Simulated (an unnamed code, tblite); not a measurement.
# Computed against measured: dipole moment

10 molecules with halogens; the dipole moment in D, computed less measured. Shapes, held fixed at every level: PBE0-D4/def2-TZVP. No vibrational averaging. Dipoles are compared by magnitude; molecules under 1 D, whose direction can flip, are left out. Programs: unnamed code, tblite 0.8.0. Measured values: NIST CCCBDB.

Levels: A = GFN2-xTB; B = r2SCAN-D4/def2-TZVPP; C = B3LYP-D4/def2-TZVPP; D = wB97M-V/def2-TZVPP.

```json
{"molecule": "CuF (fluorocopper)", "measured": "5.77", "A": "+0.25", "B": "-0.87", "C": "-0.67", "D": "-0.38"}
{"molecule": "CH2Br2 (dibromomethane)", "measured": "1.43", "A": "+1.85", "B": "+0.10", "C": "+0.06", "D": "+0.07"}
{"molecule": "CH2Cl2 (dichloromethane)", "measured": "1.60", "A": "+0.18", "B": "+0.06", "C": "+0.03", "D": "+0.03"}
{"molecule": "CHF3 (trifluoromethane)", "measured": "1.65", "A": "+0.48", "B": "-0.15", "C": "-0.08", "D": "-0.09"}
{"molecule": "SCl2O2 (sulfuryl chloride)", "measured": "1.81", "A": "-0.77", "B": "-0.13", "C": "+0.05", "D": "+0.14"}
{"molecule": "SO2F2 (SMILES O=S(=O)(F)F)", "measured": "1.12", "A": "-0.23", "B": "+0.02", "C": "+0.01", "D": "+0.04"}
{"molecule": "C2H3Cl3 (1,1,1-trichloroethane)", "measured": "1.78", "A": "+0.06", "B": "+0.07", "C": "-0.01", "D": "-0.02"}
{"molecule": "C2H3ClF2 (1-chloro-1,1-difluoroethane)", "measured": "2.14", "A": "+0.41", "B": "+0.03", "C": "+0.01", "D": "+0.01"}
{"molecule": "C2H4Cl2 (1,1-dichloroethane)", "measured": "2.06", "A": "+0.12", "B": "+0.03", "C": "-0.04", "D": "-0.04"}
{"molecule": "C3H6Cl2 (2,2-dichloropropane)", "measured": "2.27", "A": "+0.15", "B": "+0.05", "C": "-0.04", "D": "-0.04"}
```

Sum up the errors.


```tsv
level	kind	mean error	mean absolute error	worst case
GFN2-xTB	semi-empirical	+0.250	0.450	CH2Br2
r2SCAN-D4/def2-TZVPP	meta-GGA	-0.079	0.151	CuF
B3LYP-D4/def2-TZVPP	global hybrid	-0.068	0.100	CuF
wB97M-V/def2-TZVPP	range-separated hybrid	-0.028	0.086	CuF
```

On this set wB97M-V/def2-TZVPP has the smallest mean absolute error and GFN2-xTB the largest. GFN2-xTB is too high in 8 of 10; r2SCAN-D4/def2-TZVPP is too high in 7 of 10. The smallest two are near a tie. Relativity is left out for Br, Cu. The set is small.

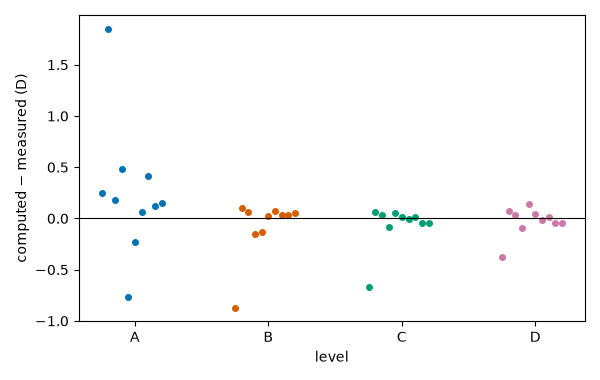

Errors of each level, one point a molecule.

Wall times: B3LYP-D4/def2-TZVPP single point in the unnamed code (10 runs, 2 to 11 atoms), 0.65 to 6 s each on 2 to 4 threads; r2SCAN-D4/def2-TZVPP single point in the unnamed code (10 runs, 2 to 11 atoms), 0.85 to 6 s each on 2 to 4 threads; wB97M-V/def2-TZVPP single point in the unnamed code (10 runs, 2 to 11 atoms), 2 to 14 s each on 2 to 4 threads; PBE0-D4/def2-TZVP vibrational analysis in the unnamed code (10 runs, 2 to 11 atoms), 5.5 s to 2.9 min each on 2 to 4 threads. They ran on various AMD EPYC, Arm Neoverse and Intel Xeon processors (where recorded). Some hosts were shared, so the times are rough. The unnamed code was a development build.
